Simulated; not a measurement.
# Ga2B3: structure types compared, part 3 of 4

Which of 2 starting structures gives the lowest energy for Ga2B3? Each is relaxed alike.

DFT PBE, scalar-relativistic, plane waves, PAW. Earlier steps stand in the parts before.

**8. A loose first relaxation (candidate B)**

Input file input.yaml:

```yaml
crystal:
  lattice:
    - [4.5642697842, 0.0, 0.0]
    - [-2.2821348921, 3.9527735828, 0.0]
    - [0.0, 0.0, 3.3405397082]
  atoms:
    - { symbol: Ga, position: [0.6666666667, 0.3333333333, 0.0] }
    - { symbol: Ga, position: [0.3333333333, 0.6666666667, 0.0] }
    - { symbol: B, position: [0.25, 0.0, 0.5] }
    - { symbol: B, position: [0.0, 0.25, 0.5] }
    - { symbol: B, position: [0.75, 0.75, 0.5] }
basis:
  ecutwfc: 420
kpoints:
  mp_grid: { grid: [6, 6, 6] }
hamiltonian:
  xc: pbe
scf:
  occupations: { method: gaussian, width: 0.1 }
  lower_state_search: "off"
output:
  forces: true
  stress: true
  eigenvalues: true
relax:
  adjacent_minimum: "off"
  f_tol: 0.04
  max_steps: 70
  cell: { stress_tol: 0.4 }
```

The run is started by

```bash
> dft run input.yaml --threads 1 --pin off --max-ram 2560MiB --backend cpu --events-out ev --progress --plain --runs-dir out
```

Log:

```text
Warning: RAYON_NUM_THREADS=1 ignored (pool sized by the plan → 1); use --threads N
Engine: dft, x86_64-unknown-linux-gnu
Pseudopotentials: kind: paw
Pseudopotential: Ga, paw, valence charge 13, recommended cutoff 420 eV (normal), Ga.paw
Pseudopotential: B, paw, valence charge 3, recommended cutoff 420 eV (normal), B.paw
Functional definition: PBE
  parameter kappa = 0.804
  parameter beta = 0.06672455060314922
  exchange = pbe_x(kappa = kappa, mu = beta*pi^2/3)
  correlation = pbe_c(beta = beta)
Crystal: 5 atoms, lattice volume = 60.268 Å³
Basis set: ecut = 420 eV, 1217 PW (Γ), exchange–correlation on 64×64×48 points (8 copies of the dense FFT grid, shifted against one another)
Bands: 23, of which v1, the nominal top of the filled ones, is band 18 counted from 1 (17 counted from 0)
Symmetry: 12 space group operations
Space group: P-62m (ITA 189), of the structure as read, at distance tolerance 3.9e-5 Å
k-points: 28 of 216 (time reversal used)
Non-local potential: Ga, projectors of the file, l = 0: 2, l = 1: 2, l = 2: 3, l = 3: 1
Non-local potential: B, projectors of the file, l = 0: 2, l = 1: 2, l = 2: 1
PAW form: soft (Blöchl's): semilocal exchange-correlation on the pseudo side does not see the compensation charge
PAW one-centre angular grid: Ga, 590 points (default); XC on 64 Gauss nodes
PAW one-centre angular grid: B, 110 points (default); XC on 64 Gauss nodes
Initial density: superposition of atomic densities (neutral atoms: chi_scale 0, normalization atom), corrected by the library's trained network
Initial wavefunctions: pseudopotential atomic-orbital guess
Functional: x = pbe(κ = 0.804, μ = 0.2195149727645171), c = pbe(β = 0.06672455060314922)
SCF iter   1: F=—  HF=-8028.296074 eV  |F-HF|=—  |Δ(HF+E_count)|=         —  Δρ=3.51e-3  dr2=8.18e-3  ethr=1.77e-3  ⟨swp⟩=5.4  Hψ=2612  notcnv=0
preconditioner: auto → Kerker (q_TF=auto, 2.492 Å⁻¹)  [metal: Δε(μ)=0.042 eV  Ē_g=13.803 eV  σ=0.100 eV  W_gap=0.23  n_scr=20 (ndim 8)  ℏωp=28.3 eV  f_vac=0.000  D(μ)=2.43/eV (n_scr^D=20)]
SCF iter   2: F=—  HF=-8028.294163 eV  |F-HF|=—  |Δ(HF+E_count)|=   1.91e-3  Δρ=2.24e-3  dr2=3.02e-3  ethr=2.34e-5  ⟨swp⟩=2.0  Hψ=1125  notcnv=0
SCF iter   3: F=—  HF=-8028.294430 eV  |F-HF|=—  |Δ(HF+E_count)|=   2.68e-4  Δρ=1.16e-3  dr2=6.26e-4  ethr=8.64e-6  ⟨swp⟩=2.0  Hψ=1101  notcnv=0
SCF iter   4: F=—  HF=-8028.293866 eV  |F-HF|=—  |Δ(HF+E_count)|=   5.64e-4  Δρ=3.58e-4  dr2=5.63e-5  ethr=1.79e-6  ⟨swp⟩=2.0  Hψ=1103  notcnv=0
SCF iter   5: F=—  HF=-8028.293869 eV  |F-HF|=—  |Δ(HF+E_count)|=   2.73e-6  Δρ=1.13e-4  dr2=8.05e-6  ethr=1.61e-7  ⟨swp⟩=2.1  Hψ=1063  notcnv=0
SCF iter   6: F=—  HF=-8028.293869 eV  |F-HF|=—  |Δ(HF+E_count)|=   3.82e-7  Δρ=6.00e-5  dr2=1.55e-6  ethr=2.30e-8  ⟨swp⟩=2.1  Hψ=1058  notcnv=0
SCF iter   7: F=—  HF=-8028.293869 eV  |F-HF|=—  |Δ(HF+E_count)|=   3.51e-8  Δρ=2.79e-5  dr2=2.82e-7  ethr=4.41e-9  ⟨swp⟩=3.0  Hψ=1163  notcnv=0
SCF iter   8: F=-8028.293869 eV  HF=-8028.293869 eV  |F-HF|=8.12e-9  |Δ(HF+E_count)|=   1.39e-7  Δρ=3.27e-6  dr2=6.14e-9  ethr=2.86e-10  ⟨swp⟩=6.2  Hψ=2519  notcnv=0
SCF 1 converged in 8 iterations: F = -8028.293869 eV  dr2 = 6.14e-9
relax step   1: F+E_penalty+E_count = -8028.29386857 eV  Δ(F+E_penalty+E_count) = +0.000e0 eV  max|allowed force component| = 2.275e0 eV/Å  Δτ_max = 0.0000 Å  P = -8.882 GPa  Ω = 60.268 Å³  (8 SCF iters, dr2 threshold 1.00e-7 eV, accepted)
Crystal: 5 atoms, lattice volume = 57.771 Å³
Basis set: ecut = 420 eV, 1145 PW (Γ), exchange–correlation on 64×64×48 points (8 copies of the dense FFT grid, shifted against one another)
Initial density: handed on by an earlier stage of this run
Initial wavefunctions: those handed on with the density
iter 1 solved again at ethr=8.24e-4 eV; its pass at ethr=3.10e-3 eV (dr2=2.89e-1 eV) is discarded
SCF iter   1: F=—  HF=-8029.065936 eV  |F-HF|=—  |Δ(HF+E_count)|=         —  Δρ=1.58e-2  dr2=2.89e-1  ethr=8.24e-4  ⟨swp⟩=1.0  Hψ=4064  notcnv=0
preconditioner: auto → none  [insulator: Δε(μ)=0.119 eV  Ē_g=13.900 eV  σ=0.100 eV  W_gap=0.54  n_scr=8 (ndim 8)  ℏωp=28.9 eV  f_vac=0.000  D(μ)=1.78/eV (n_scr^D=8)  ε∞_Penn≈5.3]
SCF iter   2: F=—  HF=-8028.985558 eV  |F-HF|=—  |Δ(HF+E_count)|=   8.04e-2  Δρ=4.80e-3  dr2=1.23e-2  ethr=8.24e-4  ⟨swp⟩=2.2  Hψ=962  notcnv=0
SCF iter   3: F=—  HF=-8028.982467 eV  |F-HF|=—  |Δ(HF+E_count)|=   3.09e-3  Δρ=1.34e-3  dr2=9.51e-4  ethr=3.50e-5  ⟨swp⟩=2.1  Hψ=1175  notcnv=0
SCF iter   4: F=—  HF=-8028.982269 eV  |F-HF|=—  |Δ(HF+E_count)|=   1.98e-4  Δρ=5.72e-4  dr2=9.37e-5  ethr=2.72e-6  ⟨swp⟩=2.0  Hψ=1126  notcnv=0
SCF iter   5: F=—  HF=-8028.982266 eV  |F-HF|=—  |Δ(HF+E_count)|=   3.06e-6  Δρ=1.30e-4  dr2=4.96e-6  ethr=2.68e-7  ⟨swp⟩=2.7  Hψ=1098  notcnv=0
SCF iter   6: F=-8028.982269 eV  HF=-8028.982269 eV  |F-HF|=5.48e-8  |Δ(HF+E_count)|=   2.89e-6  Δρ=1.76e-5  dr2=8.26e-8  ethr=1.43e-9  ⟨swp⟩=7.9  Hψ=3651  notcnv=0
SCF 2 converged in 6 iterations: F = -8028.982269 eV  dr2 = 8.26e-8
relax step   2: F+E_penalty+E_count = -8028.98226889 eV  Δ(F+E_penalty+E_count) = -6.884e-1 eV  max|allowed force component| = 1.907e0 eV/Å  Δτ_max = 0.0810 Å  P = -5.217 GPa  Ω = 57.771 Å³  energy of the carried Pulay correction = +2.128e-3 eV  (6 SCF iters, dr2 threshold 5.00e-7 eV, accepted)
Crystal: 5 atoms, lattice volume = 55.214 Å³
Basis set: ecut = 420 eV, 1085 PW (Γ), exchange–correlation on 64×64×48 points (8 copies of the dense FFT grid, shifted against one another)
SCF iter   1: F=—  HF=-8030.045080 eV  |F-HF|=—  |Δ(HF+E_count)|=         —  Δρ=4.97e-2  dr2=3.12e0  ethr=3.10e-3  ⟨swp⟩=6.4  Hψ=3526  notcnv=0
preconditioner: auto → none  [metal: Δε(μ)=0.058 eV  Ē_g=14.221 eV  σ=0.100 eV  W_gap=0.30  n_scr=8 (ndim 8)  ℏωp=29.6 eV  f_vac=0.000  D(μ)=2.10/eV (n_scr^D=20)]
SCF iter   2: F=—  HF=-8029.208611 eV  |F-HF|=—  |Δ(HF+E_count)|=   8.36e-1  Δρ=1.29e-2  dr2=9.41e-2  ethr=3.10e-3  ⟨swp⟩=3.0  Hψ=1255  notcnv=0  defer=25
SCF iter   3: F=—  HF=-8029.178845 eV  |F-HF|=—  |Δ(HF+E_count)|=   2.98e-2  Δρ=3.85e-3  dr2=8.57e-3  ethr=2.69e-4  ⟨swp⟩=2.1  Hψ=1224  notcnv=0  defer=25
SCF iter   4: F=—  HF=-8029.176959 eV  |F-HF|=—  |Δ(HF+E_count)|=   1.89e-3  Δρ=1.34e-3  dr2=4.28e-4  ethr=2.45e-5  ⟨swp⟩=2.0  Hψ=1117  notcnv=0  defer=25
SCF iter   5: F=—  HF=-8029.176884 eV  |F-HF|=—  |Δ(HF+E_count)|=   7.44e-5  Δρ=4.00e-4  dr2=3.27e-5  ethr=1.22e-6  ⟨swp⟩=2.3  Hψ=1223  notcnv=0  defer=24
SCF iter   6: F=—  HF=-8029.176913 eV  |F-HF|=—  |Δ(HF+E_count)|=   2.84e-5  Δρ=7.14e-5  dr2=9.70e-7  ethr=9.34e-8  ⟨swp⟩=2.0  Hψ=1089  notcnv=0  defer=24
SCF iter   7: F=-8029.176914 eV  HF=-8029.176914 eV  |F-HF|=7.41e-10  |Δ(HF+E_count)|=   1.30e-6  Δρ=8.49e-6  dr2=1.95e-8  ethr=1.43e-9  ⟨swp⟩=10.6  Hψ=3830  notcnv=0
SCF 3 converged in 7 iterations: F = -8029.176914 eV  dr2 = 1.95e-8
relax step   3: F+E_penalty+E_count = -8029.17691405 eV  Δ(F+E_penalty+E_count) = -1.946e-1 eV  max|allowed force component| = 3.155e0 eV/Å  Δτ_max = 0.1662 Å  P = +8.709 GPa  Ω = 55.214 Å³  energy of the carried Pulay correction = +4.402e-3 eV  (7 SCF iters, dr2 threshold 5.00e-7 eV, accepted)
[... 13 lines left out ...]
relax step   4: F+E_penalty+E_count = -8029.60315929 eV  Δ(F+E_penalty+E_count) = -4.262e-1 eV  max|allowed force component| = 5.826e-1 eV/Å  Δτ_max = 0.0666 Å  P = -2.644 GPa  Ω = 55.755 Å³  energy of the carried Pulay correction = +3.912e-3 eV  (8 SCF iters, dr2 threshold 5.00e-7 eV, accepted)
[... 11 lines left out ...]
relax step   5: F+E_penalty+E_count = -8029.61974885 eV  Δ(F+E_penalty+E_count) = -1.659e-2 eV  max|allowed force component| = 4.145e-2 eV/Å  Δτ_max = 0.0166 Å  P = -0.481 GPa  Ω = 55.050 Å³  energy of the carried Pulay correction = +4.552e-3 eV  (6 SCF iters, dr2 threshold 5.00e-7 eV, accepted)
[... 11 lines left out ...]
relax step   6: F+E_penalty+E_count = -8029.62543357 eV  Δ(F+E_penalty+E_count) = -5.685e-3 eV  max|allowed force component| = 4.629e-2 eV/Å  Δτ_max = 0.0025 Å  P = +0.147 GPa  Ω = 54.882 Å³  energy of the carried Pulay correction = +4.705e-3 eV  (6 SCF iters, dr2 threshold 5.00e-7 eV, accepted)
[... 12 lines left out ...]
relax step   7: F+E_penalty+E_count = -8029.62569514 eV  Δ(F+E_penalty+E_count) = -2.616e-4 eV  max|allowed force component| = 1.103e-3 eV/Å  Δτ_max = 0.0013 Å  P = -0.001 GPa  Ω = 55.027 Å³  energy of the carried Pulay correction = +4.573e-3 eV  (6 SCF iters, dr2 threshold 5.00e-7 eV, accepted)
Basis set: ecut = 420 eV, 1095 PW (Γ), exchange–correlation on 64×64×40 points (8 copies of the dense FFT grid, shifted against one another)
Initial wavefunctions: pseudopotential atomic-orbital guess (no wavefunctions were taken with the density)
iter 1 solved again at ethr=1.02e-7 eV; its pass at ethr=3.10e-3 eV (dr2=3.58e-5 eV) is discarded
SCF iter   1: F=—  HF=-8029.624615 eV  |F-HF|=—  |Δ(HF+E_count)|=         —  Δρ=6.08e-4  dr2=9.22e-6  ethr=1.02e-7  ⟨swp⟩=2.9  Hψ=4195  notcnv=0
preconditioner: auto → none  [metal: Δε(μ)=0.035 eV  Ē_g=14.394 eV  σ=0.100 eV  W_gap=0.19  n_scr=8 (ndim 8)  ℏωp=29.6 eV  f_vac=0.000  D(μ)=1.52/eV (n_scr^D=8)]
SCF iter   2: F=—  HF=-8029.625078 eV  |F-HF|=—  |Δ(HF+E_count)|=   4.63e-4  Δρ=3.15e-4  dr2=3.94e-6  ethr=2.63e-8  ⟨swp⟩=2.0  Hψ=924  notcnv=0
SCF iter   3: F=—  HF=-8029.625222 eV  |F-HF|=—  |Δ(HF+E_count)|=   1.45e-4  Δρ=5.85e-5  dr2=4.10e-7  ethr=1.13e-8  ⟨swp⟩=2.0  Hψ=1123  notcnv=0
SCF iter   4: F=—  HF=-8029.625225 eV  |F-HF|=—  |Δ(HF+E_count)|=   3.00e-6  Δρ=8.50e-6  dr2=6.58e-9  ethr=1.17e-9  ⟨swp⟩=2.0  Hψ=1137  notcnv=0
iter 5 did not close the SCF: its close was put off for the readings that it lacked (scf_convergence_deferred on its scf_iter line)
SCF iter   5: F=-8029.625226 eV  HF=-8029.625226 eV  |F-HF|=3.18e-11  |Δ(HF+E_count)|=   8.93e-8  Δρ=6.45e-7  dr2=1.08e-10  ethr=1.88e-11  ⟨swp⟩=2.0  Hψ=850  notcnv=0
SCF iter   6: F=-8029.625226 eV  HF=-8029.625226 eV  |F-HF|=1.82e-12  |Δ(HF+E_count)|=  6.00e-11  Δρ=1.44e-7  dr2=1.01e-11  ethr=1.00e-12  ⟨swp⟩=1.9  Hψ=1898  notcnv=0
SCF 8 converged in 6 iterations: F = -8029.625226 eV  dr2 = 1.01e-11
relax step   8: F+E_penalty+E_count = -8029.62522558 eV  Δ(F+E_penalty+E_count) = +4.696e-4 eV  max|allowed force component| = 1.322e-3 eV/Å  Δτ_max = 0.0000 Å  P = +0.023 GPa  Ω = 55.027 Å³  stress off target by 1.32e-1 GPa  SCF on the basis re-selected at this cell (its energy is not comparable with the rows above)  (6 SCF iters)
basis re-selected at this cell: Δ(F+E_penalty+E_count) = +4.696e-4 eV, ΔP = +0.024 GPa vs the last step (what re-selecting the basis moved, of the pressure what is left beyond the Pulay correction that the steps carried, after the strain that the cell walked since its last selection, with what the two solves' SCF thresholds leave and, on support functions, any second-order correction that the steps lacked; it is no measure of the basis error at this ecutwfc). The dense FFT grid was sized anew with the basis: this SCF ran on 32×32×20 points, the steps before it on 32×32×24, so part of this shift can come from that change (see relax.cell in the input reference). This SCF's stress stands 1.32e-1 GPa from its target on what of the cell is left free (relax.cell.stress_tol is 4.00e-1 GPa) and its largest allowed force component is 1.32e-3 eV/Å (relax.f_tol is 4.00e-2 eV/Å): within both
SCF converged after 6 iterations
Free energy (F): -8029.625226 eV
Harris-Foulkes:  -8029.625226 eV  (|F-HF|=1.82e-12)
Internal energy: -8029.617642 eV  (E = F + TS)
E sigma→0 (E₀):  -8029.621434 eV
Entropy (-TS):   -0.007584 eV (-1.517 meV/atom)
Fermi energy:    10.500689 eV
--- Per-component energies (eV) ---
  E_band       = -8.471290
  E_kinetic    = 368.782649
  E_local      = -3779.321567  (includes V_loc(G=0)·N_el)
  E_nonlocal   = 887.758142
  E_hartree    = 1787.031447
  E_xc         = -231.885246
  E_vxc        = -227.072050  (∫ρ·V_xc dr)
  E_paw        = -4214.646142  (= ΣΔE_a)
  E_vpaw       = -832.681119  (= ΣTr[D̂ρ^β])
  E_aug_tail   = -0.000250  (compensation charges beyond the density's cutoff)
  E_ewald      = -2847.336676
  E_smearing   = -0.007584  (= −TS)
  E_closure    = 0.000000  (closes the sum)
  Σ components = -8029.625226   (vs F -8029.625226, Δ=0.00e0)
--- Forces (eV/Å), atoms counted from 1 ---
  atom   1  Ga     0.00000000    -0.00000000     0.00000000
  atom   2  Ga     0.00000000     0.00000000     0.00000000
  atom   3  B     -0.00132228     0.00000000     0.00000000
  atom   4  B      0.00066114    -0.00114513     0.00000000
  atom   5  B      0.00066114     0.00114513     0.00000000
  max |Σ_I F_I| component: 1.57e-16 eV/Å
--- Stress (GPa, compression-positive) ---
        0.100713      -0.000000       0.000000
        0.000000       0.100713       0.000000
        0.000000       0.000000      -0.132432
  P = ⅓ Tr σ = 0.0230 GPa (0.230 kbar)
--- Band table (eV; the first three rows and the last of 28) ---
  k-point 0: bands = ["-4.5830", "-4.4332", "-4.4332", "-4.4318", "-4.3699", "-4.3699", "-4.3181", "-4.3181", "-4.2175", "-4.2175", "-2.9514", "2.5589", "5.2360", "5.2360", "6.0536", "6.0536", "6.4214", "11.1142", "16.9015", "17.0392", "17.0392", "18.0017", "18.0017"]
  k-point 1: bands = ["-4.5184", "-4.4299", "-4.4299", "-4.3706", "-4.3706", "-4.3620", "-4.3620", "-4.3428", "-4.2503", "-4.2503", "-2.4974", "2.8119", "5.6494", "5.6494", "6.5697", "6.5697", "6.8851", "8.8634", "15.1081", "15.1081", "15.1365", "17.0017", "17.0017"]
  k-point 2: bands = ["-4.4855", "-4.4855", "-4.4061", "-4.4061", "-4.3992", "-4.3543", "-4.3543", "-4.3095", "-4.3095", "-4.1646", "-1.1785", "3.1094", "5.8689", "6.8047", "6.8047", "8.0094", "8.0094", "8.3094", "12.1324", "12.1324", "12.2798", "14.2693", "14.2693"]
  k-point 27: bands = ["-4.6055", "-4.5513", "-4.4621", "-4.4621", "-4.4100", "-4.4100", "-4.3183", "-4.1569", "-4.1388", "-4.1388", "1.0474", "4.5273", "4.5273", "4.7214", "5.0221", "5.0221", "9.9406", "10.3232", "10.3232", "13.7553", "13.7553", "14.1600", "17.5355"]
--- Relaxed structure (7 steps of the walk, 7 accepted, 1 SCFs on fresh bases) ---
  F+E_penalty+E_count = -8029.62522558 eV   max|allowed force component| = 1.322e-3 eV/Å   (the final SCF, on the basis selected at the relaxed cell)
  cell:  # Å, volume = 55.0266 Å³
    - [4.72577796345179, 0.0, 0.0]
    - [-2.362888981725895, 4.092643768993939, 0.0]
    - [0.0, 0.0, 2.845086272458752]
  atoms:
    - { symbol: Ga, position: [0.6666666666666667, 0.33333333333333337, 0.0] }
    - { symbol: Ga, position: [0.33333333333333337, 0.6666666666666669, 0.0] }
    - { symbol: B, position: [0.207043070153426, 1.7554493720721288e-18, 0.49999999999999994] }
    - { symbol: B, position: [0.0, 0.207043070153426, 0.49999999999999994] }
    - { symbol: B, position: [0.7929569298465742, 0.7929569298465742, 0.49999999999999994] }
```

Run time: 19 s. Hardware: 1 thread of Intel Xeon 6975P-C (Granite Rapids), shared host; peak memory 0.41 GiB.

Step by step:

```csv
step,E - E(step 1) (eV/cell),largest force component (eV/Å),pressure (GPa),volume (Å³)
1,0.0000,2.2748,-8.88,60.27
2,-0.6884,1.9072,-5.22,57.77
3,-0.8830,3.1545,8.71,55.21
4,-1.3093,0.5826,-2.64,55.76
5,-1.3259,0.0415,-0.48,55.05
6,-1.3316,0.0463,0.15,54.88
7,-1.3318,0.0011,0.00,55.03
8,-1.3314,0.0013,0.02,55.03
```

Step 1 is the start. Step 8 repeats the geometry before it on a plane-wave basis chosen anew for that cell, so its energy need not be comparable with the rows above.

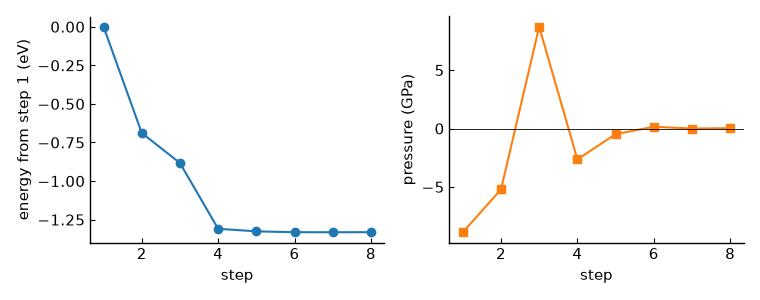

Energy and pressure along the relaxation.

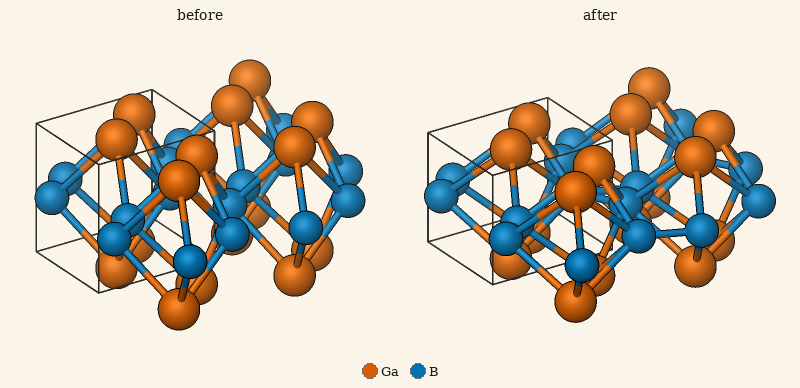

The structure before (left) and after (right) the relaxation, drawn at the same scale.

|  | before | after | change |
| --- | --- | --- | --- |
| a (Å) | 4.564 | 4.726 | +3.5 % |
| b (Å) | 4.564 | 4.726 | +3.5 % |
| c (Å) | 3.341 | 2.845 | -14.8 % |
| volume (Å³/atom) | 12.05 | 11.01 | -8.7 % |
| shortest distance (Å) | 1.976 | 1.695 | -14.3 % |
| space group (0.01 Å) | P-62m | P-62m | same |

Forces and stress were held to the start's 12 operations: a distortion of lower symmetry was not tested.

(Continued in part 4 of 4.)
